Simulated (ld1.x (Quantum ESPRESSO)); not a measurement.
# An RRKJ potential for As, from input to tests

Task: generate the file, and judge it by its errors in other configurations, its logarithmic derivatives, its ghosts and its cutoff.

The numbers are computed with ld1.x (Quantum ESPRESSO) 7.5 (PBE, scalar-relativistic, spin-unpolarised reference atom).

## (1) Starting point

Typed settings, in words:

```
element                        : arsenic (As, Z = 33)
type                           : norm-conserving RRKJ (Kleinman–Bylander form)
frozen core                    : [Ne]
valence charge                 : 23
reference configuration        : 3s2 3p6 3d10 4s1 4p4
partial waves                  : 3s (bound): rc 0.75 bohr; 3p (bound): rc 0.95 bohr; 3d (bound): rc 1.05 bohr
occupied shells without a wave : 4p, 4s
local potential                : all-electron potential smoothed inside 0.70 bohr (lloc = -1)
core correction                : a·sin(br)/r model core inside 0.60 bohr
```

## (2) The generation run

As.in reads:

```
 &input
   title='As', zed=33., rel=1, dft='PBE', iswitch=3,
   config='[Ar] 3d10 4s1 4p4',
   nld=3, rlderiv=1.15, eminld=-16.0, emaxld=5.0, deld=0.04
 /
 &inputp
   pseudotype=2, tm=.false., rho0=0.02, lloc=-1, rcloc=0.70,
   nlcc=.true., rcore=0.60,
   file_pseudopw='As.UPF', file_wfcaegen='ae.wfc', file_wfcncgen='nc.wfc', file_beta='beta', file_chi='chi'
 /
3
3S  1  0   2.00   0.00  0.75  0.75  0.0
3P  2  1   6.00   0.00  0.95  0.95  0.0
3D  3  2  10.00   0.00  1.05  1.05  0.0
 &test
   configts(1)='3s2 3p6 3d10 4s1 4p4'
 /
```

The run is started by

```bash
$ ld1.x < As.in > As.out
```

What the program wrote to As.out (without the banner and most projector matrices):

```text
     Program LD1 v.7.5
     --------------------------- All-electron run ----------------------------

     As
     scalar relativistic calculation

     atomic number is 33.00
     dft =PBE   lsd =0 sic =0 latt =0  beta=0.20 tr2=1.0E-14
     Exchange-correlation= PBE
                           (   1   4   3   4   0   0   0)
     mesh =1209 r(mesh) =  99.83237 a.u. xmin = -7.00 dx = 0.01250
     1 Ry =  13.60569312 eV, c = 137.03599908

     n l     nl                  e(Ry)          e(Ha)          e(eV)
     1 0     1S 1( 2.00)      -861.4962      -430.7481    -11721.2536
     2 0     2S 1( 2.00)      -109.3972       -54.6986     -1488.4252
     2 1     2P 1( 6.00)       -95.9389       -47.9695     -1305.3155
     3 0     3S 1( 2.00)       -14.1123        -7.0561      -192.0075
     3 1     3P 1( 6.00)        -9.9497        -4.9748      -135.3723
     3 2     3D 1(10.00)        -3.1088        -1.5544       -42.2974
     4 0     4S 1( 1.00)        -1.1297        -0.5649       -15.3704
     4 1     4P 1( 4.00)        -0.4291        -0.2145        -5.8380

     final scf error:  8.5E-15 reached in  31 iterations

     Etot =   -4520.924689 Ry,   -2260.462344 Ha,  -61510.313946 eV

     Ekin =    4607.945516 Ry,    2303.972758 Ha,   62694.292618 eV
     Encl =  -10893.691147 Ry,   -5446.845574 Ha, -148216.218727 eV
     Eh   =    1931.922360 Ry,     965.961180 Ha,   26285.142764 eV
     Exc  =    -167.101417 Ry,     -83.550709 Ha,   -2273.530601 eV

     normalization and overlap integrals

     s(1S/1S) =  1.000000  <r> =   0.0455  <r2> =    0.0028  r(max) =   0.0296
     s(2S/2S) =  1.000000  <r> =   0.2028  <r2> =    0.0485  r(max) =   0.1701
     s(2P/2P) =  1.000000  <r> =   0.1772  <r2> =    0.0385  r(max) =   0.1358
     s(3S/3S) =  1.000000  <r> =   0.5982  <r2> =    0.4124  r(max) =   0.5239
     s(3P/3P) =  1.000000  <r> =   0.6170  <r2> =    0.4473  r(max) =   0.5239
     s(3D/3D) =  1.000000  <r> =   0.6767  <r2> =    0.5787  r(max) =   0.4740
     s(4S/4S) =  1.000000  <r> =   1.9169  <r2> =    4.2298  r(max) =   1.6136
     s(4P/4P) =  1.000000  <r> =   2.4840  <r2> =    7.2982  r(max) =   1.9464

     ------------------------ End of All-electron run ------------------------

     --------------------- Generating NC pseudopotential ---------------------

      Generating local potential from pseudized AE potential:
      Matching radius rcloc =   0.7000

      Local pseudo, rcloc= 0.707 Estimated cut-off energy=    48.91 Ry

      Computing core charge for nlcc:

       r > 0.60 : true rho core
       r < 0.60 : rho core = a sin(br)/r    a=   1.53  b=   4.68

      Integrated core pseudo-charge :   5.08

      Wfc   3S  rcut= 0.743  Estimated cut-off energy=       90.94 Ry
      Using 4 Bessel functions for this wfc, rho(0) = 0.020
      This function has    0 nodes for 0 < r <    0.743

      Wfc   3P  rcut= 0.955  Estimated cut-off energy=      200.29 Ry
      This function has    0 nodes for 0 < r <    0.955

      Wfc   3D  rcut= 1.055  Estimated cut-off energy=      212.28 Ry
      This function has    0 nodes for 0 < r <    1.055

     ------------------- End of pseudopotential generation -------------------

     [... the all-electron block is printed once more ...]


     Computing logarithmic derivative in   1.14426
     Computing logarithmic derivative in   1.14426
     Computing the partial wave expansion
     R is outside the sphere for l=    0 j= 0.00
     R is outside the sphere for l=    1 j= 0.00
     R is outside the sphere for l=    2 j= 0.00

     ---------------------- Testing the pseudopotential ----------------------

     As
     scalar relativistic calculation

     atomic number is 33.00   valence charge is 23.00
     dft =PBE   lsd =0 sic =0 latt =0  beta=0.20 tr2=1.0E-14
     mesh =1209 r(mesh) =  99.83237 xmin = -7.00 dx = 0.01250

     n l     nl             e AE (Ry)        e PS (Ry)    De AE-PS (Ry)
     1 0     3S   1( 2.00)      -14.11229      -14.11234        0.00005
     2 1     3P   1( 6.00)       -9.94968       -9.94968        0.00000
     3 2     3D   1(10.00)       -3.10880       -3.10882        0.00001
     2 0     4S   1( 1.00)       -1.12970       -1.13884        0.00913  !
     3 1     4P   1( 4.00)       -0.42908       -0.43053        0.00145

     eps = 4.0E-15  iter = 17

     Etot =   -4520.924689 Ry,   -2260.462344 Ha,  -61510.313946 eV
     Etotps =  -649.087832 Ry,    -324.543916 Ha,   -8831.289846 eV

     Ekin =     360.040470 Ry,     180.020235 Ha,    4898.600145 eV
     Encl =   -1466.880143 Ry,    -733.440072 Ha,  -19957.921080 eV
     Ehrt =     539.285395 Ry,     269.642698 Ha,    7337.351591 eV
     Ecxc =     -57.262529 Ry,     -28.631264 Ha,    -779.096396 eV
     (Ecc =      -2.922692 Ry,      -1.461346 Ha,     -39.765250 eV)
     Epseu=     -24.271024 Ry,     -12.135512 Ha,    -330.224105 eV

     ---------------------- End of pseudopotential test ----------------------
```

It took 6.1 s on 1 thread of Intel Xeon Platinum 8488C, shared host. This counts the later configuration tests of the new file too.

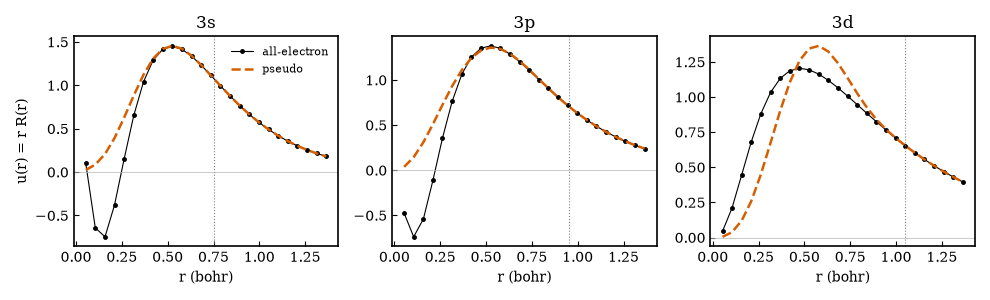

All-electron and pseudo partial waves (3s, 3p, 3d), with the matching radii dotted. The curves join 26 sampled radii, too few to resolve the innermost nodes.

## (3) Configuration tests

As.test.in reads:

```
 &input
   title='As', zed=33., rel=1, dft='PBE', iswitch=2,
   config='[Ar] 3d10 4s1 4p4'
 /
 &test
   file_pseudo='As.UPF', nconf=8,
   configts(1)='3s2 3p6 3d10 4s1 4p4',
   configts(2)='3s2 3p6 3d10 4s2 4p3',
   configts(3)='3s2 3p6 3d10 4s2 4p2',
   configts(4)='3s2 3p6 3d10 4s2 4p1',
   configts(5)='3s2 3p5 3d10 4s2 4p3',
   configts(6)='3s2 3p6 3d10 4s2 4p3.3',
   configts(7)='3s2 3p6 3d9 4s2 4p4',
   configts(8)='3s2 3p6 3d9 4s2 4p3'
 /
```

The run is started by

```bash
$ ld1.x < As.test.in > As.test.out
```

As.test.out, the pseudopotential blocks:

```text
     ---------------------- Testing the pseudopotential ----------------------

     As
     scalar relativistic calculation

     atomic number is 33.00   valence charge is 23.00
     dft =PBE   lsd =0 sic =0 latt =0  beta=0.20 tr2=1.0E-14
     mesh =1209 r(mesh) =  99.83237 xmin = -7.00 dx = 0.01250

     n l     nl             e AE (Ry)        e PS (Ry)    De AE-PS (Ry)
     1 0     3S   1( 2.00)      -14.11229      -14.11234        0.00005
     2 1     3P   1( 6.00)       -9.94968       -9.94968        0.00000
     3 2     3D   1(10.00)       -3.10880       -3.10882        0.00001
     2 0     4S   1( 1.00)       -1.12970       -1.13884        0.00913  !
     3 1     4P   1( 4.00)       -0.42908       -0.43053        0.00145

     eps = 4.0E-15  iter = 26

     Etot =   -4520.924689 Ry,   -2260.462344 Ha,  -61510.313946 eV
     Etotps =  -649.087836 Ry,    -324.543918 Ha,   -8831.289901 eV

     Ekin =     360.040466 Ry,     180.020233 Ha,    4898.600088 eV
     Encl =   -1466.880145 Ry,    -733.440073 Ha,  -19957.921105 eV
     Ehrt =     539.285397 Ry,     269.642699 Ha,    7337.351618 eV
     Ecxc =     -57.262529 Ry,     -28.631265 Ha,    -779.096398 eV
     (Ecc =      -2.922692 Ry,      -1.461346 Ha,     -39.765250 eV)
     Epseu=     -24.271024 Ry,     -12.135512 Ha,    -330.224104 eV

     ---------------------- End of pseudopotential test ----------------------

     ---------------------- Testing the pseudopotential ----------------------

     As
     [...]
     n l     nl             e AE (Ry)        e PS (Ry)    De AE-PS (Ry)
     1 0     3S   1( 2.00)      -13.98721      -13.98835        0.00114
     2 1     3P   1( 6.00)       -9.82512       -9.82618        0.00105
     3 2     3D   1(10.00)       -2.98741       -2.98805        0.00064
     2 0     4S   1( 2.00)       -1.06528       -1.07487        0.00959  !
     3 1     4P   1( 3.00)       -0.38182       -0.38585        0.00403

     eps = 1.6E-15  iter = 26

     Etot =   -4521.616832 Ry,   -2260.808416 Ha,  -61519.731037 eV
     Etotps =  -649.786662 Ry,    -324.893331 Ha,   -8840.797918 eV
     dEtot_ae =      -0.692143 Ry
     dEtot_ps =      -0.698826 Ry,   Delta E=       0.006683 Ry

     [...]
     ---------------------- End of pseudopotential test ----------------------

     ---------------------- Testing the pseudopotential ----------------------

     As
     [...]
     n l     nl             e AE (Ry)        e PS (Ry)    De AE-PS (Ry)
     1 0     3S   1( 2.00)      -14.70548      -14.71835        0.01287  !
     2 1     3P   1( 6.00)      -10.54334      -10.55602        0.01268  !
     3 2     3D   1(10.00)       -3.70427       -3.71616        0.01189  !
     2 0     4S   1( 2.00)       -1.71657       -1.74314        0.02657  !
     3 1     4P   1( 2.00)       -0.98044       -1.00466        0.02422  !

     eps = 2.9E-15  iter = 27

     Etot =   -4520.944389 Ry,   -2260.472195 Ha,  -61510.581986 eV
     Etotps =  -649.100430 Ry,    -324.550215 Ha,   -8831.461257 eV
     dEtot_ae =      -0.019701 Ry
     dEtot_ps =      -0.012594 Ry,   Delta E=      -0.007106 Ry

     [...]
     ---------------------- End of pseudopotential test ----------------------

     ---------------------- Testing the pseudopotential ----------------------

     As
     [...]
     n l     nl             e AE (Ry)        e PS (Ry)    De AE-PS (Ry)
     1 0     3S   1( 2.00)      -15.55695      -15.57978        0.02283  !
     2 1     3P   1( 6.00)      -11.39456      -11.41708        0.02252  !
     3 2     3D   1(10.00)       -4.55237       -4.57368        0.02130  !
     2 0     4S   1( 2.00)       -2.45831       -2.50711        0.04880  !
     3 1     4P   1( 1.00)       -1.66610       -1.71659        0.05049  !

     eps = 7.3E-15  iter = 23

     Etot =   -4519.627442 Ry,   -2259.813721 Ha,  -61492.664003 eV
     Etotps =  -647.746516 Ry,    -323.873258 Ha,   -8813.040313 eV
     dEtot_ae =       1.297247 Ry
     dEtot_ps =       1.341320 Ry,   Delta E=      -0.044073 Ry

     [...]
     ---------------------- End of pseudopotential test ----------------------

     ---------------------- Testing the pseudopotential ----------------------

     As
     [...]
     n l     nl             e AE (Ry)        e PS (Ry)    De AE-PS (Ry)
     1 0     3S   1( 2.00)      -15.62858      -15.67385        0.04527  !
     2 1     3P   1( 5.00)      -11.45007      -11.49329        0.04322  !
     3 2     3D   1(10.00)       -4.56074       -4.57727        0.01653  !
     2 0     4S   1( 2.00)       -1.92696       -1.94619        0.01923  !
     3 1     4P   1( 3.00)       -1.12048       -1.13413        0.01366  !

     eps = 4.0E-15  iter = 27

     Etot =   -4511.003008 Ry,   -2255.501504 Ha,  -61375.322601 eV
     Etotps =  -639.145996 Ry,    -319.572998 Ha,   -8696.024276 eV
     dEtot_ae =       9.921681 Ry
     dEtot_ps =       9.941840 Ry,   Delta E=      -0.020159 Ry

     [...]
     ---------------------- End of pseudopotential test ----------------------

     ---------------------- Testing the pseudopotential ----------------------

     As
     [...]
     n l     nl             e AE (Ry)        e PS (Ry)    De AE-PS (Ry)
     1 0     3S   1( 2.00)      -13.80452      -13.80190       -0.00262
     2 1     3P   1( 6.00)       -9.64243       -9.63974       -0.00269
     3 2     3D   1(10.00)       -2.80484       -2.80184       -0.00300
     2 0     4S   1( 2.00)       -0.89417       -0.89953        0.00537  !
     3 1     4P   1( 3.30)       -0.22500       -0.22403       -0.00096

     eps = 7.5E-15  iter = 29

     Etot =   -4521.707525 Ry,   -2260.853762 Ha,  -61520.964971 eV
     Etotps =  -649.877814 Ry,    -324.938907 Ha,   -8842.038102 eV
     dEtot_ae =      -0.782836 Ry
     dEtot_ps =      -0.789978 Ry,   Delta E=       0.007142 Ry

     [...]
     ---------------------- End of pseudopotential test ----------------------

     ---------------------- Testing the pseudopotential ----------------------

     As
     [...]
     n l     nl             e AE (Ry)        e PS (Ry)    De AE-PS (Ry)
     1 0     3S   1( 2.00)      -14.82453      -14.82950        0.00497
     2 1     3P   1( 6.00)      -10.64470      -10.65008        0.00538  !
     3 2     3D   1( 9.00)       -3.77219       -3.75086       -0.02133  !
     2 0     4S   1( 2.00)       -1.23125       -1.23792        0.00667  !
     3 1     4P   1( 4.00)       -0.47511       -0.47390       -0.00121

     eps = 6.1E-15  iter = 25

     Etot =   -4518.669653 Ry,   -2259.334826 Ha,  -61479.632621 eV
     Etotps =  -646.848927 Ry,    -323.424464 Ha,   -8800.828004 eV
     dEtot_ae =       2.255036 Ry
     dEtot_ps =       2.238908 Ry,   Delta E=       0.016128 Ry

     [...]
     ---------------------- End of pseudopotential test ----------------------

     ---------------------- Testing the pseudopotential ----------------------

     As
     [...]
     n l     nl             e AE (Ry)        e PS (Ry)    De AE-PS (Ry)
     1 0     3S   1( 2.00)      -15.58407      -15.59640        0.01233  !
     2 1     3P   1( 6.00)      -11.40410      -11.41675        0.01265  !
     3 2     3D   1( 9.00)       -4.53032       -4.51570       -0.01462  !
     2 0     4S   1( 2.00)       -1.92242       -1.94110        0.01868  !
     3 1     4P   1( 3.00)       -1.11857       -1.13154        0.01297  !

     eps = 7.7E-15  iter = 24

     Etot =   -4517.880920 Ry,   -2258.940460 Ha,  -61468.901362 eV
     Etotps =  -646.054546 Ry,    -323.027273 Ha,   -8790.019888 eV
     dEtot_ae =       3.043769 Ry
     dEtot_ps =       3.033290 Ry,   Delta E=       0.010479 Ry

     [...]
     ---------------------- End of pseudopotential test ----------------------
```

Excitation and ionisation energies from 3s2 3p6 3d10 4s1 4p4, with the error of the potential. The frozen-core shift comes from a second all-electron run, not shown, with the core orbitals held at their reference shape; it is that run's ΔE less the relaxed one.

```tsv
valence configuration	charge	ΔE all-electron (eV)	error AE − PS (meV)	frozen-core shift (meV)
3s2 3p6 3d10 4s2 4p3	0	-9.417	+91	-0.5
3s2 3p6 3d10 4s2 4p2	+1	-0.268	-97	+0.2
3s2 3p6 3d10 4s2 4p1	+2	17.650	-600	+1.6
3s2 3p5 3d10 4s2 4p3	+1	134.991	-274	+34
3s2 3p6 3d10 4s2 4p3.3	-0.3	-10.651	+97	-0.6
3s2 3p6 3d9 4s2 4p4	0	30.681	+219	-11
3s2 3p6 3d9 4s2 4p3	+1	41.413	+143	-11
```

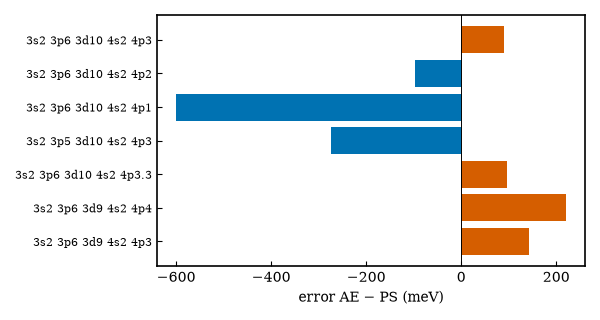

Error of the potential in each test configuration.

## (4) Logarithmic derivatives

Taken from the files of the generation run. The phase is arctan(r·u′/u) with u = r·R, unwrapped, with energies in Ry. A pole is an energy at which the radial function vanishes at the test radius. The pseudo phase is shifted by a multiple of π to meet the all-electron one at the reference energy. Levels narrower than the energy grid can be missing from the poles. The last column is the largest difference on the grid between −1 and +1 Ry.

| channel | radius (bohr) | reference (Ry) | poles AE | poles PS | window around the reference with phases within 0.05 rad (Ry) | largest difference near zero (rad) |
| --- | --- | --- | --- | --- | --- | --- |
| s | 1.14 | -14.11 | -13.16 | -13.16 | below 2.9 | 0.017 |
| p | 1.14 | -9.95 | -8.76 | -8.76 | the whole range | 0.003 |
| d | 1.14 | -3.11 | -1.56 | -1.52 | below 4.3 | 0.014 |

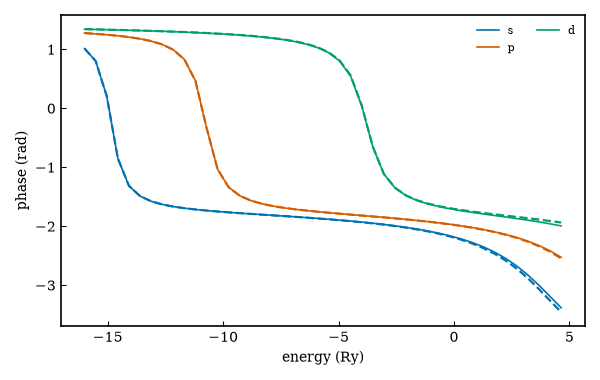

All-electron (solid) and pseudo (dashed) phases against energy.

## (5) Plane-wave convergence, by spherical Bessel functions

A separate test, outside the generator: the pseudo-atom's Hamiltonian at the reference potential is diagonalised in spherical Bessel functions j_l(qr) that vanish at 20 bohr, with q² up to the cutoff.

All-electron valence levels (Ry): 3s -14.1123, 4s -1.1297, 3p -9.9497, 4p -0.4291, 3d -3.1088. The lowest levels of each channel (Ry) by cutoff; the last column sums, over occupied levels, occupation times the distance from the level at 400 Ry. A positive value at high cutoff is not a bound level.

```
cutoff (Ry)      s #1     s #2     p #1     p #2     d #1    f #1  Σ f·Δε (mRy)
          8   -9.4000  -0.5429  -2.1414  -0.0258   0.0575  0.1136       90151.8
         15  -11.4040  -0.8003  -4.2229  -0.1021   0.0529  0.1136       73047.3
         25  -11.9988  -0.9373  -6.4051  -0.2011   0.0308  0.1136       58009.8
         40  -12.0836  -0.9522  -8.3556  -0.3094  -0.1721  0.1136       43660.1
         55  -12.4536  -0.9755  -9.3444  -0.3767  -0.6769  0.1136       31647.5
         90  -13.4063  -1.0627  -9.9091  -0.4247  -2.3834  0.1136        9009.4
        120  -13.8460  -1.1086  -9.9484  -0.4299  -2.9987  0.1136        1673.7
        180  -14.0974  -1.1370  -9.9497  -0.4305  -3.1075  0.1136          44.4
        230  -14.1116  -1.1388  -9.9497  -0.4305  -3.1086  0.1136           3.9
        260  -14.1118  -1.1388  -9.9497  -0.4305  -3.1087  0.1136           2.2
        400  -14.1122  -1.1388  -9.9497  -0.4305  -3.1088  0.1136           0.0
```

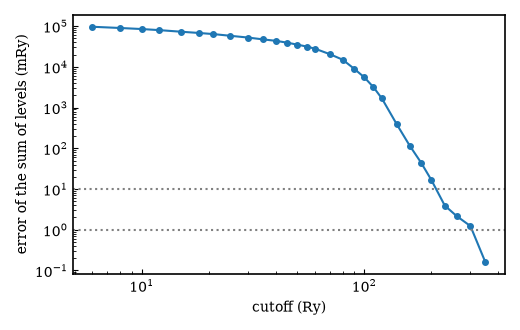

Occupation-weighted error of the valence levels against the cutoff; the dotted lines mark 10 and 1 mRy.

The sum stays within 10 mRy from 230 Ry and within 1 mRy only somewhere over 300 Ry. The sum leaves out empty levels, which can need more. Ghost test: no level below the all-electron spectrum of its channel (s, p, d, f tested).

## (6) Outcome

| quantity | value |
| --- | --- |
| cutoffs for 10 and 1 mRy, occupied levels | 230 Ry and over 300 Ry |
| bound ghosts | none found |
| largest miss of a reference level | 124 meV (4s) |
| largest test error (AE − PS) | -600 meV, for 3s2 3p6 3d10 4s2 4p1 |
| largest phase difference near zero energy, channels read | 0.017 rad |

In words: Already in the reference configuration the 4s level is off by 124 meV; it has no partial wave or projector of its own. The worst unpolarised test, 3s2 3p6 3d10 4s2 4p1, is off by 600 meV on 17.6 eV; by total energies transferability rates as poor. Freezing the core alone would shift it much less, so the error comes from the pseudisation. By its cutoff, 230 Ry for the looser tolerance, it is very hard. The tighter tolerance needs over 300 Ry, and converged work needs a cutoff nearer that. It is free of bound ghosts as far as tested. Near zero energy the phases of the channels with partial waves agree within 0.017 rad.
